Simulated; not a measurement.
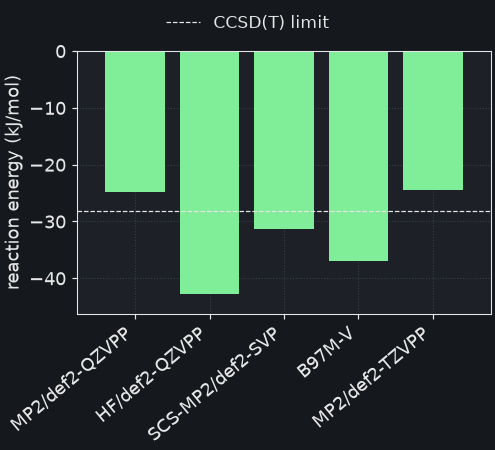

Electronic reaction energy of CH₇ClOSi₂ (CO[SiH]([SiH3])Cl) + HF (F) → Si₂H₄ClF (F[SiH]([SiH3])Cl) + CH₄O (CO) (SMILES in brackets) at several levels (functionals in def2-TZVPP unless a basis is named), isolated molecules at PBE0-D4 triple-zeta geometries, minima by their frequencies, no zero-point or thermal terms. The line is frozen-core CCSD(T) at the basis limit (MP2 extrapolated from triple and quadruple zeta, plus CCSD(T) less MP2 in a smaller set). The distance of MP2/def2-QZVPP, SCS-MP2/def2-SVP and MP2/def2-TZVPP to the limit includes basis error.

### Which level comes closest to the line (CCSD(T) limit), and which misses most?

Closest MP2/def2-QZVPP (−24.9 kJ/mol) and SCS-MP2/def2-SVP (−31.4 kJ/mol), against −28.1 kJ/mol; farthest HF/def2-QZVPP (−42.9 kJ/mol).

### Give the values.

```
           level  kJ/mol  less CCSD(T) limit
  MP2/def2-QZVPP   −24.9                 3.2
   HF/def2-QZVPP   −42.9               −14.8
SCS-MP2/def2-SVP   −31.4                −3.3
          B97M-V   −37.0                −8.9
  MP2/def2-TZVPP   −24.4                 3.7
   CCSD(T) limit   −28.1                 0.0
```

Note: one conformer of each flexible molecule.
